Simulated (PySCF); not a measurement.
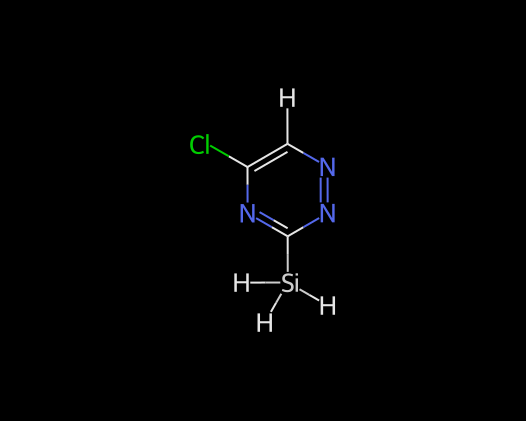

Structural formula above. The computed structure is the end point of a GFN2-xTB optimisation. No frequency run is at hand to confirm it as a minimum.

Describe the 3D structure.

It has 12 atoms: 3 carbon, 4 hydrogen, 1 chlorine, 3 nitrogen and 1 silicon (C₃H₄ClN₃Si). Its SMILES string is `[SiH3]c1nncc(Cl)n1`. Independent rings (smallest set): 1 of 6 members, 1 of them aromatic. Among its groups: C–Cl bond, Si–H bond. This geometry has Cs symmetry. Coordination: 1 Si tetrahedral; 3 C trigonal planar; 3 N bent.

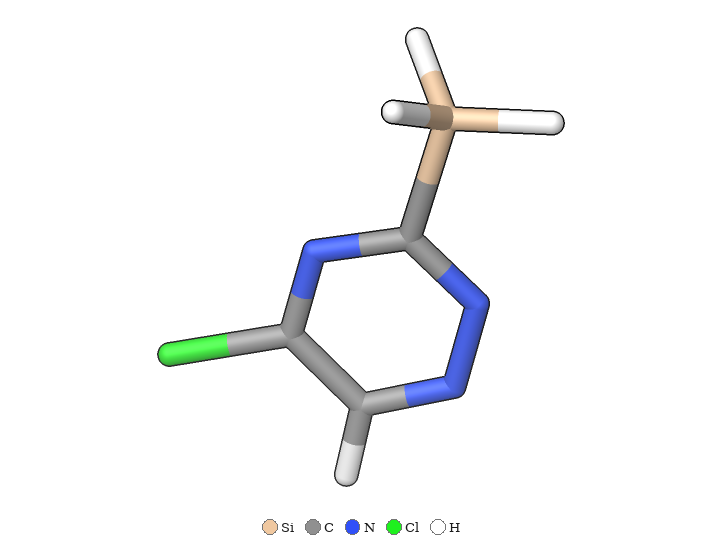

Timing: the TDDFT CAM-B3LYP/def2-SVPD run behind this (12 atoms in its input) took 1.9 min of wall time on one thread (processor not recorded).
